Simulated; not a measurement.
**Run report: CH4AlBrCl2, molecular dynamics (part 1 of 3)**

- system: CH4AlBrCl2
- method: RKS PBE-D4/def2-SVP

It belongs to a series of runs on one base structure; here: dynamics from the highest image of the converged band.

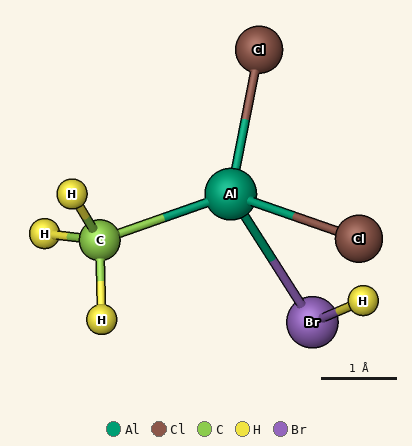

*The starting structure (ball-and-stick view, seen at a tilt). Sticks mark near contacts.*

Input file
```yaml
crystal:
  periodic: [false, false, false]
  atoms:
    - { symbol: Al, position_ang: [0.066132, -0.23576, -0.000874] }
    - { symbol: Cl, position_ang: [-0.026583, 0.061785, 2.28091] }
    - { symbol: Cl, position_ang: [1.863225, 0.598566, -0.75388] }
    - { symbol: C, position_ang: [-1.657344, -0.081322, -0.880593] }
    - { symbol: H, position_ang: [-2.445087, -0.641823, -0.33807] }
    - { symbol: H, position_ang: [-1.96889, 0.982328, -0.940587] }
    - { symbol: H, position_ang: [-1.602497, -0.474997, -1.916501] }
    - { symbol: Br, position_ang: [0.518608, -2.633351, 0.652302] }
    - { symbol: H, position_ang: [0.290538, -1.506928, 1.863397] }
basis:
  gaussian: { orbitals: def2-SVP }
hamiltonian:
  xc: pbe
  dispersion: d4
md:
  timestep: 0.5
  n_steps: 200
  ensemble: nve
  temperature: 300.0
  initial_velocities: maxwell_boltzmann
  seed: 9790
```

Launched with:
```bash
dft run input.yaml --threads 4 --pin off --max-ram 5120MiB --backend cpu --events-out ev --progress --plain --runs-dir out
```

The program's output
```
Engine: dft, aarch64-unknown-linux-gnu
Functional definition: PBE
  parameter kappa = 0.804
  parameter beta = 0.06672455060314922
  exchange = pbe_x(kappa = kappa, mu = beta*pi^2/3)
  correlation = pbe_c(beta = beta)
1318 factors; their error is unknown
mean field evaluation 1: about -102741.9487 eV, gradient 5.6e1 eV
mean field evaluation 2: about -102726.4269 eV, gradient 8.3e1 eV
mean field evaluation 4: about -102749.8678 eV, gradient 5.6e0 eV
mean field evaluation 8: about -102749.8442 eV, gradient 1.5e-1 eV
mean field evaluation 16: about -102749.8443 eV, gradient 7.6e-5 eV
mean field -102749.84426931 eV, -3775.9871305512 hartree, gradient 7.6e-5 eV, S^2 0.000000; 0 other end points of the search recorded, 0 dependent functions left out
the calculation of the forces begins
reference -102749.84430612 eV, -3775.9871319041 hartree; 46, 46 occupied and 74, 74 virtual orbitals, 1318 factors
md step     0: t =     0.00 fs  T =   300.0 K  F+E_penalty+E_count = -102750.12005445 eV  E_kin = 0.271446 eV  conserved = -102749.84860846 eV  (25 SCF iters)
these checks for a lower state are left out or cut short: starts, cluster_reference, orbital_swaps, neighbouring_geometries, increment
1318 factors; their error is unknown
mean field -102749.84078757 eV, -3775.9870025998 hartree, gradient 1.9e-5 eV, S^2 0.000000; 0 other end points of the search recorded, 0 dependent functions left out
the calculation of the forces begins
reference -102749.84082438 eV, -3775.9870039524 hartree; 46, 46 occupied and 74, 74 virtual orbitals, 1318 factors
md step     1: t =     0.50 fs  T =   296.4 K  F+E_penalty+E_count = -102750.11673282 eV  E_kin = 0.268152 eV  conserved = -102749.84858111 eV  (27 SCF iters)
[... from here on the SCF iterations and repeated set-up lines of each step are left out, up to the last step ...]
md step     2: t =     1.00 fs  T =   285.8 K  F+E_penalty+E_count = -102750.10713144 eV  E_kin = 0.258619 eV  conserved = -102749.84851217 eV  (27 SCF iters)
md step     3: t =     1.50 fs  T =   269.6 K  F+E_penalty+E_count = -102750.09231490 eV  E_kin = 0.243898 eV  conserved = -102749.84841718 eV  (27 SCF iters)
md step     4: t =     2.00 fs  T =   249.2 K  F+E_penalty+E_count = -102750.07376030 eV  E_kin = 0.225444 eV  conserved = -102749.84831655 eV  (27 SCF iters)
md step     5: t =     2.50 fs  T =   226.4 K  F+E_penalty+E_count = -102750.05304377 eV  E_kin = 0.204815 eV  conserved = -102749.84822830 eV  (27 SCF iters)
md step     6: t =     3.00 fs  T =   202.7 K  F+E_penalty+E_count = -102750.03156172 eV  E_kin = 0.183400 eV  conserved = -102749.84816173 eV  (27 SCF iters)
md step     7: t =     3.50 fs  T =   179.3 K  F+E_penalty+E_count = -102750.01038356 eV  E_kin = 0.162268 eV  conserved = -102749.84811531 eV  (27 SCF iters)
md step     8: t =     4.00 fs  T =   157.1 K  F+E_penalty+E_count = -102749.99026774 eV  E_kin = 0.142188 eV  conserved = -102749.84807997 eV  (27 SCF iters)
md step     9: t =     4.50 fs  T =   136.8 K  F+E_penalty+E_count = -102749.97179471 eV  E_kin = 0.123749 eV  conserved = -102749.84804529 eV  (27 SCF iters)
md step    10: t =     5.00 fs  T =   118.8 K  F+E_penalty+E_count = -102749.95552547 eV  E_kin = 0.107520 eV  conserved = -102749.84800503 eV  (27 SCF iters)
md step    11: t =     5.50 fs  T =   104.0 K  F+E_penalty+E_count = -102749.94210092 eV  E_kin = 0.094142 eV  conserved = -102749.84795923 eV  (28 SCF iters)
md step    12: t =     6.00 fs  T =    93.2 K  F+E_penalty+E_count = -102749.93224170 eV  E_kin = 0.084327 eV  conserved = -102749.84791421 eV  (28 SCF iters)
md step    13: t =     6.50 fs  T =    87.1 K  F+E_penalty+E_count = -102749.92665327 eV  E_kin = 0.078774 eV  conserved = -102749.84787963 eV  (28 SCF iters)
md step    14: t =     7.00 fs  T =    86.2 K  F+E_penalty+E_count = -102749.92587618 eV  E_kin = 0.078011 eV  conserved = -102749.84786546 eV  (29 SCF iters)
md step    15: t =     7.50 fs  T =    90.9 K  F+E_penalty+E_count = -102749.93012973 eV  E_kin = 0.082251 eV  conserved = -102749.84787914 eV  (27 SCF iters)
md step    16: t =     8.00 fs  T =   100.9 K  F+E_penalty+E_count = -102749.93919332 eV  E_kin = 0.091270 eV  conserved = -102749.84792367 eV  (27 SCF iters)
md step    17: t =     8.50 fs  T =   115.3 K  F+E_penalty+E_count = -102749.95235716 eV  E_kin = 0.104360 eV  conserved = -102749.84799683 eV  (27 SCF iters)
md step    18: t =     9.00 fs  T =   133.0 K  F+E_penalty+E_count = -102749.96845858 eV  E_kin = 0.120368 eV  conserved = -102749.84809075 eV  (28 SCF iters)
md step    19: t =     9.50 fs  T =   152.3 K  F+E_penalty+E_count = -102749.98600600 eV  E_kin = 0.137813 eV  conserved = -102749.84819312 eV  (28 SCF iters)
md step    20: t =    10.00 fs  T =   171.4 K  F+E_penalty+E_count = -102750.00337307 eV  E_kin = 0.155084 eV  conserved = -102749.84828938 eV  (28 SCF iters)
md step    21: t =    10.50 fs  T =   188.6 K  F+E_penalty+E_count = -102750.01902763 eV  E_kin = 0.170662 eV  conserved = -102749.84836605 eV  (27 SCF iters)
md step    22: t =    11.00 fs  T =   202.6 K  F+E_penalty+E_count = -102750.03174393 eV  E_kin = 0.183330 eV  conserved = -102749.84841395 eV  (27 SCF iters)
md step    23: t =    11.50 fs  T =   212.5 K  F+E_penalty+E_count = -102750.04074462 eV  E_kin = 0.192313 eV  conserved = -102749.84843151 eV  (27 SCF iters)
md step    24: t =    12.00 fs  T =   218.1 K  F+E_penalty+E_count = -102750.04572973 eV  E_kin = 0.197306 eV  conserved = -102749.84842399 eV  (27 SCF iters)
md step    25: t =    12.50 fs  T =   219.3 K  F+E_penalty+E_count = -102750.04679225 eV  E_kin = 0.198390 eV  conserved = -102749.84840219 eV  (27 SCF iters)
md step    26: t =    13.00 fs  T =   216.5 K  F+E_penalty+E_count = -102750.04425671 eV  E_kin = 0.195880 eV  conserved = -102749.84837684 eV  (28 SCF iters)
md step    27: t =    13.50 fs  T =   210.2 K  F+E_penalty+E_count = -102750.03851621 eV  E_kin = 0.190162 eV  conserved = -102749.84835406 eV  (27 SCF iters)
md step    28: t =    14.00 fs  T =   200.7 K  F+E_penalty+E_count = -102750.02993798 eV  E_kin = 0.181605 eV  conserved = -102749.84833321 eV  (28 SCF iters)
md step    29: t =    14.50 fs  T =   188.5 K  F+E_penalty+E_count = -102750.01886933 eV  E_kin = 0.170561 eV  conserved = -102749.84830826 eV  (27 SCF iters)
md step    30: t =    15.00 fs  T =   174.0 K  F+E_penalty+E_count = -102750.00572337 eV  E_kin = 0.157451 eV  conserved = -102749.84827257 eV  (27 SCF iters)
md step    31: t =    15.50 fs  T =   157.9 K  F+E_penalty+E_count = -102749.99108249 eV  E_kin = 0.142861 eV  conserved = -102749.84822183 eV  (27 SCF iters)
md step    32: t =    16.00 fs  T =   141.0 K  F+E_penalty+E_count = -102749.97576156 eV  E_kin = 0.127605 eV  conserved = -102749.84815701 eV  (28 SCF iters)
md step    33: t =    16.50 fs  T =   124.6 K  F+E_penalty+E_count = -102749.96079300 eV  E_kin = 0.112709 eV  conserved = -102749.84808410 eV  (27 SCF iters)
md step    34: t =    17.00 fs  T =   109.8 K  F+E_penalty+E_count = -102749.94733480 eV  E_kin = 0.099322 eV  conserved = -102749.84801233 eV  (27 SCF iters)
md step    35: t =    17.50 fs  T =    97.9 K  F+E_penalty+E_count = -102749.93652780 eV  E_kin = 0.088576 eV  conserved = -102749.84795144 eV  (29 SCF iters)
md step    36: t =    18.00 fs  T =    90.0 K  F+E_penalty+E_count = -102749.92933979 eV  E_kin = 0.081430 eV  conserved = -102749.84791017 eV  (28 SCF iters)
md step    37: t =    18.50 fs  T =    86.8 K  F+E_penalty+E_count = -102749.92642819 eV  E_kin = 0.078534 eV  conserved = -102749.84789424 eV  (29 SCF iters)
md step    38: t =    19.00 fs  T =    88.6 K  F+E_penalty+E_count = -102749.92804747 eV  E_kin = 0.080142 eV  conserved = -102749.84790574 eV  (28 SCF iters)
md step    39: t =    19.50 fs  T =    95.1 K  F+E_penalty+E_count = -102749.93401503 eV  E_kin = 0.086072 eV  conserved = -102749.84794278 eV  (27 SCF iters)
md step    40: t =    20.00 fs  T =   105.8 K  F+E_penalty+E_count = -102749.94374104 eV  E_kin = 0.095741 eV  conserved = -102749.84799966 eV  (29 SCF iters)
md step    41: t =    20.50 fs  T =   119.6 K  F+E_penalty+E_count = -102749.95631862 eV  E_kin = 0.108251 eV  conserved = -102749.84806782 eV  (29 SCF iters)
md step    42: t =    21.00 fs  T =   135.4 K  F+E_penalty+E_count = -102749.97065954 eV  E_kin = 0.122522 eV  conserved = -102749.84813736 eV  (29 SCF iters)
md step    43: t =    21.50 fs  T =   151.9 K  F+E_penalty+E_count = -102749.98564960 eV  E_kin = 0.137450 eV  conserved = -102749.84819934 eV  (28 SCF iters)
md step    44: t =    22.00 fs  T =   168.0 K  F+E_penalty+E_count = -102750.00028789 eV  E_kin = 0.152040 eV  conserved = -102749.84824822 eV  (28 SCF iters)
md step    45: t =    22.50 fs  T =   182.9 K  F+E_penalty+E_count = -102750.01377432 eV  E_kin = 0.165491 eV  conserved = -102749.84828316 eV  (28 SCF iters)
md step    46: t =    23.00 fs  T =   195.9 K  F+E_penalty+E_count = -102750.02552431 eV  E_kin = 0.177216 eV  conserved = -102749.84830809 eV  (28 SCF iters)
md step    47: t =    23.50 fs  T =   206.4 K  F+E_penalty+E_count = -102750.03511595 eV  E_kin = 0.186787 eV  conserved = -102749.84832856 eV  (28 SCF iters)
md step    48: t =    24.00 fs  T =   214.3 K  F+E_penalty+E_count = -102750.04220881 eV  E_kin = 0.193860 eV  conserved = -102749.84834845 eV  (28 SCF iters)
md step    49: t =    24.50 fs  T =   219.0 K  F+E_penalty+E_count = -102750.04648704 eV  E_kin = 0.198120 eV  conserved = -102749.84836741 eV  (27 SCF iters)
md step    50: t =    25.00 fs  T =   220.3 K  F+E_penalty+E_count = -102750.04766704 eV  E_kin = 0.199287 eV  conserved = -102749.84838032 eV  (27 SCF iters)
md step    51: t =    25.50 fs  T =   217.9 K  F+E_penalty+E_count = -102750.04557521 eV  E_kin = 0.197196 eV  conserved = -102749.84837925 eV  (27 SCF iters)
md step    52: t =    26.00 fs  T =   212.1 K  F+E_penalty+E_count = -102750.04026272 eV  E_kin = 0.191905 eV  conserved = -102749.84835781 eV  (28 SCF iters)
md step    53: t =    26.50 fs  T =   203.1 K  F+E_penalty+E_count = -102750.03210078 eV  E_kin = 0.183787 eV  conserved = -102749.84831384 eV  (28 SCF iters)
md step    54: t =    27.00 fs  T =   191.8 K  F+E_penalty+E_count = -102750.02181106 eV  E_kin = 0.173561 eV  conserved = -102749.84825025 eV  (28 SCF iters)
md step    55: t =    27.50 fs  T =   179.3 K  F+E_penalty+E_count = -102750.01041401 eV  E_kin = 0.162238 eV  conserved = -102749.84817583 eV  (27 SCF iters)
md step    56: t =    28.00 fs  T =   166.9 K  F+E_penalty+E_count = -102749.99909995 eV  E_kin = 0.150999 eV  conserved = -102749.84810110 eV  (27 SCF iters)
md step    57: t =    28.50 fs  T =   155.9 K  F+E_penalty+E_count = -102749.98906065 eV  E_kin = 0.141024 eV  conserved = -102749.84803691 eV  (27 SCF iters)
md step    58: t =    29.00 fs  T =   147.3 K  F+E_penalty+E_count = -102749.98131497 eV  E_kin = 0.133322 eV  conserved = -102749.84799261 eV  (27 SCF iters)
md step    59: t =    29.50 fs  T =   142.1 K  F+E_penalty+E_count = -102749.97656319 eV  E_kin = 0.128589 eV  conserved = -102749.84797390 eV  (27 SCF iters)
md step    60: t =    30.00 fs  T =   140.5 K  F+E_penalty+E_count = -102749.97509857 eV  E_kin = 0.127117 eV  conserved = -102749.84798181 eV  (27 SCF iters)
md step    61: t =    30.50 fs  T =   142.3 K  F+E_penalty+E_count = -102749.97679294 eV  E_kin = 0.128781 eV  conserved = -102749.84801228 eV  (27 SCF iters)
md step    62: t =    31.00 fs  T =   147.1 K  F+E_penalty+E_count = -102749.98116235 eV  E_kin = 0.133105 eV  conserved = -102749.84805712 eV  (27 SCF iters)
md step    63: t =    31.50 fs  T =   154.1 K  F+E_penalty+E_count = -102749.98750093 eV  E_kin = 0.139396 eV  conserved = -102749.84810524 eV  (27 SCF iters)
md step    64: t =    32.00 fs  T =   162.4 K  F+E_penalty+E_count = -102749.99505439 eV  E_kin = 0.146908 eV  conserved = -102749.84814605 eV  (27 SCF iters)
md step    65: t =    32.50 fs  T =   171.3 K  F+E_penalty+E_count = -102750.00318203 eV  E_kin = 0.155009 eV  conserved = -102749.84817335 eV  (27 SCF iters)
md step    66: t =    33.00 fs  T =   180.4 K  F+E_penalty+E_count = -102750.01144878 eV  E_kin = 0.163260 eV  conserved = -102749.84818837 eV  (27 SCF iters)
md step    67: t =    33.50 fs  T =   189.4 K  F+E_penalty+E_count = -102750.01960321 eV  E_kin = 0.171404 eV  conserved = -102749.84819971 eV  (27 SCF iters)
md step    68: t =    34.00 fs  T =   198.1 K  F+E_penalty+E_count = -102750.02744298 eV  E_kin = 0.179223 eV  conserved = -102749.84821983 eV  (27 SCF iters)
md step    69: t =    34.50 fs  T =   206.0 K  F+E_penalty+E_count = -102750.03462740 eV  E_kin = 0.186369 eV  conserved = -102749.84825821 eV  (28 SCF iters)
md step    70: t =    35.00 fs  T =   212.4 K  F+E_penalty+E_count = -102750.04053962 eV  E_kin = 0.192225 eV  conserved = -102749.84831452 eV  (27 SCF iters)
md step    71: t =    35.50 fs  T =   216.5 K  F+E_penalty+E_count = -102750.04429191 eV  E_kin = 0.195914 eV  conserved = -102749.84837784 eV  (28 SCF iters)
md step    72: t =    36.00 fs  T =   217.1 K  F+E_penalty+E_count = -102750.04489589 eV  E_kin = 0.196465 eV  conserved = -102749.84843047 eV  (27 SCF iters)
md step    73: t =    36.50 fs  T =   213.4 K  F+E_penalty+E_count = -102750.04153648 eV  E_kin = 0.193082 eV  conserved = -102749.84845497 eV  (27 SCF iters)
md step    74: t =    37.00 fs  T =   204.9 K  F+E_penalty+E_count = -102750.03383789 eV  E_kin = 0.185396 eV  conserved = -102749.84844157 eV  (28 SCF iters)
md step    75: t =    37.50 fs  T =   191.9 K  F+E_penalty+E_count = -102750.02201727 eV  E_kin = 0.173627 eV  conserved = -102749.84839063 eV  (27 SCF iters)
md step    76: t =    38.00 fs  T =   175.3 K  F+E_penalty+E_count = -102750.00688183 eV  E_kin = 0.158570 eV  conserved = -102749.84831134 eV  (28 SCF iters)
md step    77: t =    38.50 fs  T =   156.4 K  F+E_penalty+E_count = -102749.98968696 eV  E_kin = 0.141469 eV  conserved = -102749.84821806 eV  (27 SCF iters)
md step    78: t =    39.00 fs  T =   136.8 K  F+E_penalty+E_count = -102749.97191201 eV  E_kin = 0.123786 eV  conserved = -102749.84812608 eV  (27 SCF iters)
md step    79: t =    39.50 fs  T =   118.2 K  F+E_penalty+E_count = -102749.95501875 eV  E_kin = 0.106970 eV  conserved = -102749.84804828 eV  (28 SCF iters)
md step    80: t =    40.00 fs  T =   102.0 K  F+E_penalty+E_count = -102749.94024514 eV  E_kin = 0.092252 eV  conserved = -102749.84799335 eV  (28 SCF iters)
md step    81: t =    40.50 fs  T =    89.0 K  F+E_penalty+E_count = -102749.92846665 eV  E_kin = 0.080502 eV  conserved = -102749.84796483 eV  (29 SCF iters)
md step    82: t =    41.00 fs  T =    79.8 K  F+E_penalty+E_count = -102749.92014102 eV  E_kin = 0.072180 eV  conserved = -102749.84796081 eV  (28 SCF iters)
md step    83: t =    41.50 fs  T =    74.5 K  F+E_penalty+E_count = -102749.91533901 eV  E_kin = 0.067364 eV  conserved = -102749.84797476 eV  (29 SCF iters)
md step    84: t =    42.00 fs  T =    72.8 K  F+E_penalty+E_count = -102749.91385094 eV  E_kin = 0.065854 eV  conserved = -102749.84799685 eV  (29 SCF iters)
md step    85: t =    42.50 fs  T =    74.4 K  F+E_penalty+E_count = -102749.91534393 eV  E_kin = 0.067328 eV  conserved = -102749.84801593 eV  (29 SCF iters)
md step    86: t =    43.00 fs  T =    79.0 K  F+E_penalty+E_count = -102749.91953011 eV  E_kin = 0.071505 eV  conserved = -102749.84802465 eV  (28 SCF iters)
md step    87: t =    43.50 fs  T =    86.5 K  F+E_penalty+E_count = -102749.92628250 eV  E_kin = 0.078261 eV  conserved = -102749.84802186 eV  (28 SCF iters)
md step    88: t =    44.00 fs  T =    96.8 K  F+E_penalty+E_count = -102749.93564575 eV  E_kin = 0.087630 eV  conserved = -102749.84801536 eV  (29 SCF iters)
md step    89: t =    44.50 fs  T =   110.2 K  F+E_penalty+E_count = -102749.94770952 eV  E_kin = 0.099689 eV  conserved = -102749.84802027 eV  (29 SCF iters)
md step    90: t =    45.00 fs  T =   126.3 K  F+E_penalty+E_count = -102749.96237488 eV  E_kin = 0.114322 eV  conserved = -102749.84805282 eV  (28 SCF iters)
```

Run time: the PBE-D4/def2-SVP dynamics run behind this (9 atoms in its input) took 4.5 min (wall time) on 4 threads of Arm Neoverse V1, with a peak memory of 0.19 GiB. The host was shared, and the program was a development build.
